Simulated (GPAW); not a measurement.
# ScI3 monolayer in an electric field, part 2 of 2

Aim: the dipole that a field along the normal induces in ScI3 monolayer.

GPAW 26.7.0; GPAW, PAW setups; layer in a repeated cell with vacuum, relaxation of atoms and in-plane cell (the session's first sound run).

So far, upper work function (eV): step 3 (the slab's potential) 5.25.

## Step 7: Field on

Level of this step: GPAW, PAW setups; slab in vacuum (GPAW).

Input file run.py:

```python
import json
import numpy as np
from ase import Atoms
from gpaw import GPAW, PW
from gpaw.external import ConstantElectricField

slab = Atoms(
    ['I', 'I', 'I', 'Sc', 'Sc', 'I', 'I', 'I'],
    positions=[
        [4.71916, -0.00000, 8.00000],
        [-2.35958, 4.08691, 8.00000],
        [1.31474, 2.27719, 8.00000],
        [-0.00000, 4.24274, 9.68137],
        [3.67432, 2.12137, 9.68137],
        [2.62948, 0.00000, 11.36274],
        [-1.31474, 2.27719, 11.36274],
        [2.35958, 4.08691, 11.36274]],
    cell=[[7.34864, -0.0, 0.0], [-3.67432, 6.36411, 0.0], [0.0, 0.0, 19.3627]],
    pbc=[True, True, False])

slab.calc = GPAW(mode=PW(400), xc='PBE', kpts={'size': (6, 6, 1), 'gamma': True},
                 occupations={'name': 'fermi-dirac', 'width': 0.05}, nbands='160%',
                 convergence={'density': 1e-05}, maxiter=200,
                 poissonsolver={'dipolelayer': 'xy'},
                 external=ConstantElectricField(0.05, [0, 0, 1]),
                 symmetry={'tolerance': 1e-3}, txt='slab.txt')
result = {}
energy = slab.get_potential_energy()
fermi = slab.calc.get_fermi_level()
v = slab.calc.get_electrostatic_potential().mean((0, 1)) - fermi
n = slab.calc.get_pseudo_density().mean((0, 1))
L = slab.cell[2, 2]
z = np.arange(len(v)) * L / len(v)
low, high = slab.positions[:, 2].min(), slab.positions[:, 2].max()
below, above = np.interp([low - 5.8, high + 5.8], z, v)
slopes = [np.interp(x, z, np.gradient(v, z)) for x in (low - 5.8, high + 5.8)]
eps = np.array([[slab.calc.get_eigenvalues(k, s) for k in range(len(slab.calc.get_ibz_k_points()))]
                for s in range(slab.calc.get_number_of_spins())]) - fermi
top, bottom = eps[eps < 0].max(), eps[eps > 0].min()
dipole = slab.get_dipole_moment()[2]
print(f'energy {energy:.4f} eV, Fermi level {fermi:.4f} eV, dipole {dipole:.5f} e A')
print(f'potential 5.8 A off the faces, from the Fermi level: lower {below:.4f} eV, upper {above:.4f} eV')
print(f'slope of the potential there: lower {slopes[0]:.5f}, upper {slopes[1]:.5f} eV/A')
print(f'nearest levels on the mesh: {top:.4f} and {bottom:.4f} eV')
print('magnetic moment', round(slab.get_magnetic_moment(), 3))
result.update(energy=energy, fermi=fermi, dipole=dipole, below=below, above=above, slopes=slopes, edges=[top, bottom],
              z=z.tolist(), v=v.tolist(), n=n.tolist(), positions=slab.positions.tolist(),
              forces=slab.get_forces(apply_constraint=False).tolist(), moments=slab.get_magnetic_moments().tolist())
json.dump(result, open('result.json', 'w'))
```

Command:

```console
> OMP_NUM_THREADS=1 OPENBLAS_NUM_THREADS=1 python run.py
```

The log of the run:

```text
energy -28.4996 eV, Fermi level -2.3218 eV, dipole 0.06844 e A
potential 5.8 A off the faces, from the Fermi level: lower 5.3673 eV, upper 5.1025 eV
slope of the potential there: lower -0.00004, upper 0.00004 eV/A
nearest levels on the mesh: -1.1026 and 1.1564 eV
magnetic moment 0.0
```

Run time: 6 min. Hardware: 1 thread of Arm Neoverse V2, shared host; peak memory 0.74 GiB.

The electrostatic potential energy of an electron (without an applied field's), less the Fermi level, planar mean by z:

| z (Å) | electrostatic potential energy of an electron (without an applied field's), less the Fermi level, planar mean (eV) |
| --- | --- |
| 0 | 5.23 |
| 1 | 5.37 |
| 2 | 5.37 |
| 3 | 5.37 |
| 4 | 5.37 |
| 5 | 5.36 |
| 6 | 5.23 |
| 7 | 2.75 |
| 8 | -13.3 |
| 9 | -1.02 |
| 10 | -2.55 |
| 11 | -8.64 |
| 12 | -1.95 |
| 13 | 4.71 |
| 14 | 5.08 |
| 15 | 5.10 |
| 16 | 5.10 |
| 17 | 5.10 |
| 18 | 5.10 |
| 19 | 5.12 |

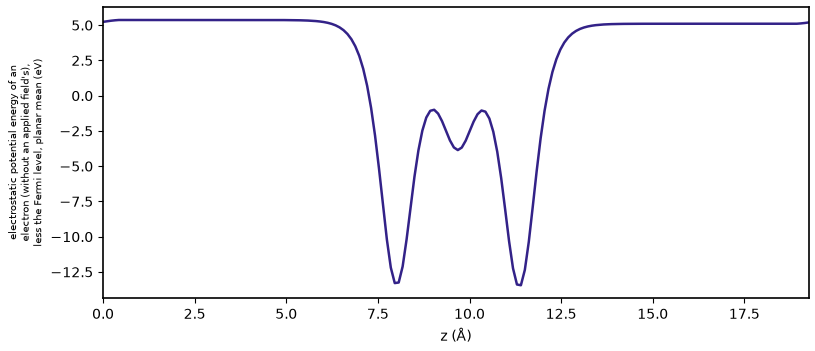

Electrostatic potential energy of an electron (without an applied field's), less the Fermi level, planar mean against z.

## Step 8: Field on

Changes to run.py since step 7:

```diff
@@ -24,3 +24,3 @@
                  poissonsolver={'dipolelayer': 'xy'},
-                 external=ConstantElectricField(0.05, [0, 0, 1]),
+                 external=ConstantElectricField(0.1, [0, 0, 1]),
                  symmetry={'tolerance': 1e-3}, txt='slab.txt')
```

The log of the run:

```text
energy -28.5048 eV, Fermi level -2.3307 eV, dipole 0.13687 e A
potential 5.8 A off the faces, from the Fermi level: lower 5.5087 eV, upper 4.9791 eV
slope of the potential there: lower -0.00004, upper 0.00004 eV/A
nearest levels on the mesh: -1.0936 and 1.1651 eV
magnetic moment 0.0
```

Wall time 5.7 min (1 thread); peak memory 0.74 GiB.

The dipole is now 0.137 e Å, against 0.0019 in the run without a field.

## Step 9: In a field

Changes to run.py since step 8:

```diff
@@ -24,3 +24,3 @@
                  poissonsolver={'dipolelayer': 'xy'},
-                 external=ConstantElectricField(0.1, [0, 0, 1]),
+                 external=ConstantElectricField(0.2, [0, 0, 1]),
                  symmetry={'tolerance': 1e-3}, txt='slab.txt')
```

The log of the run:

```text
energy -28.5253 eV, Fermi level -2.3311 eV, dipole 0.27379 e A
potential 5.8 A off the faces, from the Fermi level: lower 5.7747 eV, upper 4.7154 eV
slope of the potential there: lower -0.00004, upper 0.00003 eV/A
nearest levels on the mesh: -1.0926 and 1.1645 eV
magnetic moment 0.0
```

It took 5.6 min on 1 thread; peak memory 0.74 GiB.

Electrostatic potential energy of an electron (without an applied field's), less the Fermi level, planar mean against z:

| z (Å) | electrostatic potential energy of an electron (without an applied field's), less the Fermi level, planar mean (eV) |
| --- | --- |
| 0 | 5.25 |
| 2 | 5.77 |
| 4 | 5.77 |
| 6 | 5.63 |
| 8 | -13.0 |
| 10 | -2.57 |
| 12 | -2.24 |
| 14 | 4.70 |
| 16 | 4.72 |
| 18 | 4.72 |

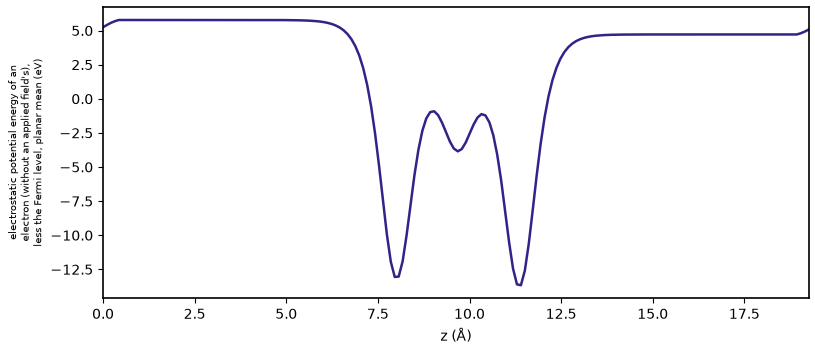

Electrostatic potential energy of an electron (without an applied field's), less the Fermi level, planar mean, plotted against z.

The dipole is now 0.274 e Å, against 0.0019 in the run without a field.

## Step 10: Field on

Changes to run.py since step 9:

```diff
@@ -24,3 +24,3 @@
                  poissonsolver={'dipolelayer': 'xy'},
-                 external=ConstantElectricField(0.2, [0, 0, 1]),
+                 external=ConstantElectricField(0.3, [0, 0, 1]),
                  symmetry={'tolerance': 1e-3}, txt='slab.txt')
```

The log of the run:

```text
energy -28.5595 eV, Fermi level -2.3566 eV, dipole 0.41078 e A
potential 5.8 A off the faces, from the Fermi level: lower 6.0663 eV, upper 4.4770 eV
slope of the potential there: lower -0.00004, upper 0.00003 eV/A
nearest levels on the mesh: -1.0662 and 1.1882 eV
magnetic moment 0.0
```

Run time: 5.6 min. Hardware: 1 thread; peak memory 0.74 GiB.

The dipole is now 0.411 e Å, against 0.0019 in the run without a field.

## Step 11: The series

The members are put on one axis.

This step: induced dipole against applied field (GPAW 26.7.0).

Dipole along the normal against field:

| field (V/Å) | dipole along the normal (e·Å) |
| --- | --- |
| -0.200 | -0.274 |
| -0.100 | -0.137 |
| -0.050 | -0.0684 |
| 0.000 | 0.00190 |
| 0.050 | 0.0684 |
| 0.100 | 0.137 |
| 0.200 | 0.274 |
| 0.300 | 0.411 |

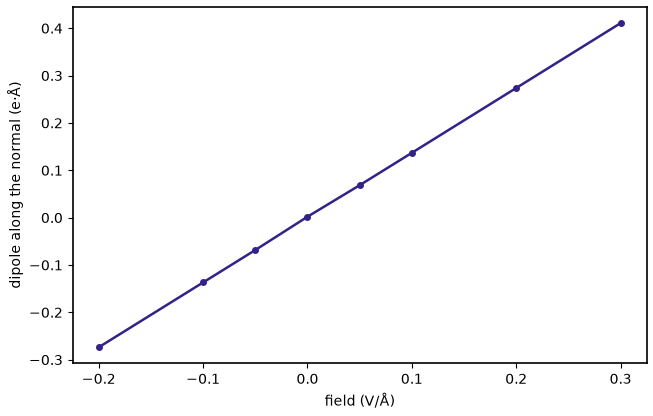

Dipole along the normal, plotted against field.

## Step 12: A changed run

One more run, with changed settings.

This step: GPAW, PAW setups; slab in vacuum (GPAW 26.7.0).

Changes to run.py since step 10:

```diff
@@ -4,3 +4,2 @@
 from gpaw import GPAW, PW
-from gpaw.external import ConstantElectricField
 
@@ -20,7 +19,6 @@
 
-slab.calc = GPAW(mode=PW(400), xc='PBE', kpts={'size': (6, 6, 1), 'gamma': True},
+slab.calc = GPAW(mode=PW(400), xc='pbe96', kpts={'size': (6, 6, 1), 'gamma': True},
                  occupations={'name': 'fermi-dirac', 'width': 0.05}, nbands='160%',
-                 convergence={'density': 1e-05}, maxiter=200,
+                 convergence={'density': 1e-05}, maxiter=100,
                  poissonsolver={'dipolelayer': 'xy'},
-                 external=ConstantElectricField(0.3, [0, 0, 1]),
                  symmetry={'tolerance': 1e-3}, txt='slab.txt')
```

The log of the run:

```text
NameError: Unknown functional: pbe96.
```

The job ended after 0.65 s (1 thread; peak memory 0.1 GiB).

The input was rejected at the start.

The program's message: “NameError: Unknown functional: pbe96.”

The change that led to it: xc = "pbe96".

## Step 13: What came out

```yaml
work_function_upper_and_lower_face_fermi_level_placed_in_the_gap_by_the_smearing: 5.249 and 5.254 eV
ionisation_energy_from_the_upper_face_highest_filled_level_on_the_mesh: 6.33 eV
electron_affinity_from_the_upper_face_lowest_empty_kohn_sham_level_on_the_mesh: 4.08 eV
dipole_along_the_normal: 0.0019 e Å, near the numerical noise
induced_dipole_per_field: 1.37 e Å per V/Å
out_of_plane_polarisability_per_area_alpha_eps_0_a: 5.30 Å
```

What this shows: The field induces 1.37 e Å per V/Å, a polarisable thickness α/(ε0 A) of 5.30 Å beside 3.36 Å between the outermost nuclei. A perfect conductor would give the distance between its two image planes; a dielectric of thickness t gives t(1 - 1/ε). The levels nearest the Fermi level on the mesh lie 2.26 eV apart, so the slab is gapped there: the smearing puts the Fermi level inside the gap, and from either face the ionisation energy is the work function plus 1.1 eV. Both are Kohn-Sham levels on the mesh, and semilocal gaps are too small, so the affinity tends to come out too large and the ionisation energy too small. The induced dipole is linear in the field over this range. The starting lattice was a guess from atomic radii; the relaxation moved it by -4 %. With elements this heavy, spin-orbit coupling can move band edges by tenths of an eV. The small printed dipole stands for a step of -7.4 meV from the lower to the upper face, and the probes find -5.4 meV; values this small are near the numerical noise of both. The layer's cell and atoms come from the relaxation; spin-orbit coupling and temperature are left out.

[Logs are printed without paths, hosts, clocks, repeated set-up lines and the standing remarks that a program may print on its own settings, such as how far it seeks lower states.]

[Hosts, paths, dates, database ids (printed as entryN), source tags and the programs' standing remarks are cut or masked in the printed files.]
